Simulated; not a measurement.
# Calculations on CH6N2O2

Part 1: Relaxation

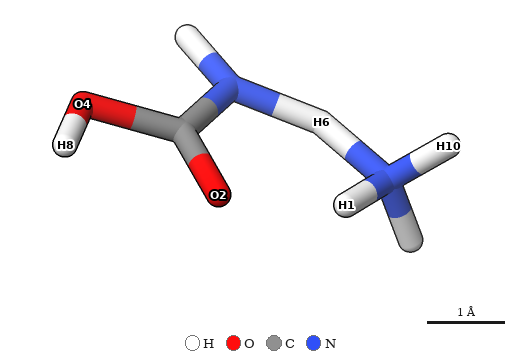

Starting structure of CH6N2O2 (started from a transition state, displaced along its imaginary mode). The picture is a stick view, seen from a free direction.

The calculation used RKS PBE0-D4/def2-TZVP.

The input:
```yaml
crystal:
  periodic: [false, false, false]
  atoms:
    - {symbol: H, position_ang: [-1.208169, -0.062508, 0.744343]}
    - {symbol: O, position_ang: [-0.276646, 1.345402, 0.131304]}
    - {symbol: C, position_ang: [0.657402, 0.767650, -0.426082]}
    - {symbol: O, position_ang: [1.599216, 1.547888, -1.027283]}
    - {symbol: N, position_ang: [0.834127, -0.551915, -0.496707]}
    - {symbol: H, position_ang: [-0.128282, -1.089082, 0.110125]}
    - {symbol: N, position_ang: [-1.196223, -0.984960, 0.763508]}
    - {symbol: H, position_ang: [1.260413, 2.436514, -0.844666]}
    - {symbol: H, position_ang: [1.670541, -0.825201, -1.002802]}
    - {symbol: H, position_ang: [-1.169377, -1.271674, 1.734762]}
    - {symbol: H, position_ang: [-2.042900, -1.312314, 0.313699]}
basis:
  gaussian: {orbitals: def2-TZVP}
hamiltonian: {xc: pbe0, dispersion: d4}
relax: {f_tol: 0.005, max_steps: 200}
```

Run as
```bash
dft run in.yaml --threads 4 --pin off --events-out ev --progress --plain --max-ram 9574MiB
```

Q: Where does the relaxation end?

A: After 12 accepted moves (13 points after the start) the energy has fallen by 101.2 kJ/mol. Largest force component: 6.1 eV/Å at the start, 0.002 eV/Å at the end. The line search rejected the trial step at point 6 of the run, counted from 0. H6 moves most after the best rigid fit: 0.43 Å. Largest moves by element: H 0.43 Å, N 0.36 Å, C 0.18 Å, O 0.17 Å. Near-neighbour distances that change, for instance: H6–N7 1.256 → 1.978 Å, N5–H6 1.258 → 1.020 Å, H1–N7 0.923 → 1.018 Å, O2–C3 1.232 → 1.215 Å. Bonds break, among them: H6–N7 (1.26 → 1.98 Å). Bond angles that change, for instance: H6–N5–H9 139.1° → 122.5°, C3–N5–H6 107.2° → 117.3°, C3–N5–H9 113.7° → 120.2°.

History of the run:

```json
{"step": "0", "E − E(0), kJ/mol": "0.00", "largest force component, eV/Å": "6.0880", "note": ""}
{"step": "1", "E − E(0), kJ/mol": "-42.37", "largest force component, eV/Å": "1.3987", "note": ""}
{"step": "2", "E − E(0), kJ/mol": "-70.23", "largest force component, eV/Å": "2.6203", "note": ""}
{"step": "3", "E − E(0), kJ/mol": "-92.53", "largest force component, eV/Å": "1.2181", "note": ""}
{"step": "4", "E − E(0), kJ/mol": "-96.39", "largest force component, eV/Å": "0.9382", "note": ""}
{"step": "5", "E − E(0), kJ/mol": "-99.73", "largest force component, eV/Å": "0.5425", "note": ""}
{"step": "6", "E − E(0), kJ/mol": "-96.26", "largest force component, eV/Å": "1.0143", "note": "rejected"}
{"step": "7", "E − E(0), kJ/mol": "-100.80", "largest force component, eV/Å": "0.3462", "note": ""}
{"step": "8", "E − E(0), kJ/mol": "-101.20", "largest force component, eV/Å": "0.0505", "note": ""}
{"step": "9", "E − E(0), kJ/mol": "-101.22", "largest force component, eV/Å": "0.0187", "note": ""}
{"step": "10", "E − E(0), kJ/mol": "-101.22", "largest force component, eV/Å": "0.0082", "note": ""}
{"step": "11", "E − E(0), kJ/mol": "-101.22", "largest force component, eV/Å": "0.0158", "note": ""}
{"step": "12", "E − E(0), kJ/mol": "-101.22", "largest force component, eV/Å": "0.0055", "note": ""}
{"step": "13", "E − E(0), kJ/mol": "-101.22", "largest force component, eV/Å": "0.0020", "note": ""}
```

Final geometry:

```xyz
11

H    -1.4459   -0.1718    0.8958
O    -0.1828    1.4782    0.0722
C     0.7423    0.9176   -0.4816
O     1.7259    1.6020   -1.1089
N     0.9264   -0.4065   -0.5552
H     0.2284   -1.0022   -0.1093
N    -1.4475   -1.1896    0.9236
H     1.5010    2.5332   -0.9979
H     1.7224   -0.7783   -1.0371
H    -1.4592   -1.4731    1.8952
H    -2.3109   -1.5097    0.5034
```

The end point in the same view:

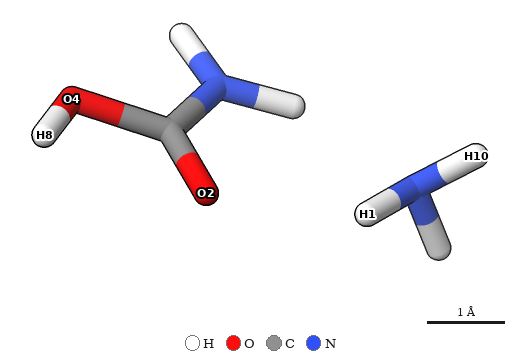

Part 2: Relaxation

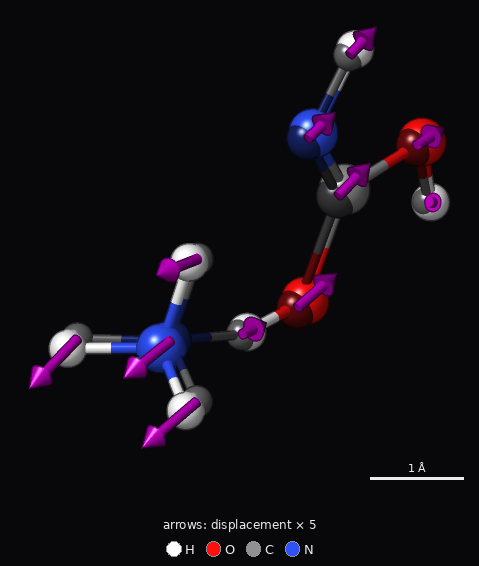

This is a relaxation of CH$_{6}$N$_{2}$O$_{2}$ (started from a transition state, displaced along its imaginary mode). The starting structure is drawn faded, the final one solid; purple arrows show the displacements, 5 times their true length. The two geometries are superimposed by the best rigid fit.

A ball-and-stick model, seen from a free direction.

All numbers below come from RKS PBE0-D4/def2-TZVP.

Input
```yaml
crystal:
  periodic: [false, false, false]
  atoms:
    - {symbol: H, position_ang: [-0.834191, 0.339782, 0.502884]}
    - {symbol: O, position_ang: [-0.340841, 1.114311, 0.177519]}
    - {symbol: C, position_ang: [0.722590, 0.660012, -0.463003]}
    - {symbol: O, position_ang: [1.523900, 1.620659, -0.983108]}
    - {symbol: N, position_ang: [0.996340, -0.572735, -0.595851]}
    - {symbol: H, position_ang: [-0.498458, -1.368888, 0.345765]}
    - {symbol: N, position_ang: [-1.260350, -0.980969, 0.802769]}
    - {symbol: H, position_ang: [1.162522, 2.488907, -0.785923]}
    - {symbol: H, position_ang: [1.852447, -0.695234, -1.118541]}
    - {symbol: H, position_ang: [-1.227651, -1.282586, 1.765670]}
    - {symbol: H, position_ang: [-2.096209, -1.323459, 0.352018]}
basis:
  gaussian: {orbitals: def2-TZVP}
hamiltonian: {xc: pbe0, dispersion: d4}
relax: {f_tol: 0.005, max_steps: 200}
```

Launched with:
```bash
dft run in.yaml --threads 4 --pin off --events-out ev --progress --plain --max-ram 9574MiB
```

What did the optimiser do to the structure, and how much energy did it gain?

The energy falls by 8.62 kcal/mol in 8 geometry steps. The largest force component goes from 3 to 0.0031 eV/Å. The largest moves after the best rigid fit, 0.18 Å, are those of H10 and H11. Largest moves by element: H 0.18 Å, N 0.16 Å, O 0.14 Å, C 0.12 Å. Some distances before and after: H1–N7 1.420 → 1.650 Å, H6–N7 0.969 → 1.022 Å, H1–O2 0.974 → 1.017 Å, C3–O4 1.355 → 1.344 Å. Bond angles that change, for instance: O2–C3–O4 114.7° → 112.0°, O4–C3–N5 121.4° → 123.7°, C3–O4–H8 109.8° → 107.6°. The run took 31 s on 4 threads of Arm Neoverse V1, with other jobs on the host.

Part 3: Reaction

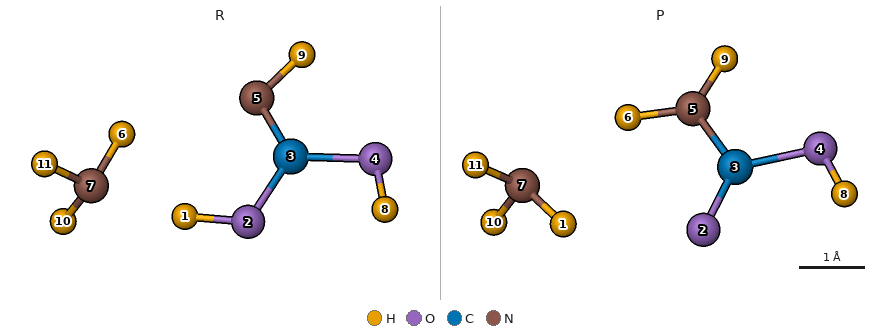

Reactant (R) and product (P) of one elementary step of CH₆N₂O₂. The picture is a ball-and-stick view, seen at a tilt.

Stationary points at PBE0-D4/def2-TZVP, single-point energies with CCSD(T)/CBS, PBE-D4, CAM-B3LYP-D4, PBE0-D4, wB97M-V, PBE-QIDH (def2-TZVPP where no basis is named). The energies are electronic, without zero-point or thermal terms, and both ends are the minima reached downhill from the saddle, with any fragments still in contact. CCSD(T)/CBS stands for a frozen-core estimate: MP2 correlation extrapolated from def2-TZVPP and def2-QZVPP, CCSD(T) minus MP2 from the smaller set.

Predict the saddle point between them and the barrier.

From R over the saddle to P, bonds form: H1–N7 (1.65 → 1.15 → 1.02 Å), N5–H6 (2.17 → 1.60 → 1.02 Å). Bonds break: H1–O2 (1.02 → 1.39 → 2.24 Å), H6–N7 (1.02 → 1.10 → 1.98 Å). The saddle has one imaginary mode, 547i cm⁻¹. With CCSD(T)/CBS the barrier is 8.7 kcal/mol from R and 22.7 kcal/mol from P, and P lies 14.1 kcal/mol below R.

```tsv
level	barrier from R (kcal/mol)	barrier from P (kcal/mol)	P less R (kcal/mol)
CCSD(T)/CBS	8.7	22.7	−14.1
PBE-D4	4.0	17.6	−13.6
CAM-B3LYP-D4	7.4	22.3	−14.9
PBE0-D4	6.0	20.3	−14.3
wB97M-V	8.6	23.1	−14.5
PBE-QIDH	7.2	21.9	−14.7
```

Against CCSD(T)/CBS, wB97M-V comes closest on the barrier from R (−0.1 kcal/mol) and PBE-D4 misses most (−4.7 kcal/mol).

The saddle point in the same view, with dashed sticks for the bonds that form or break:

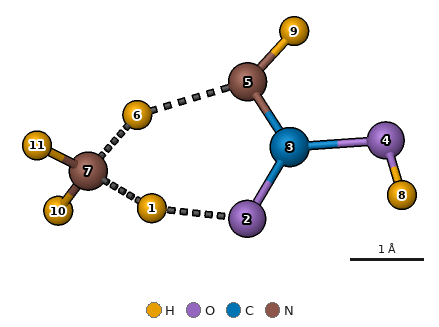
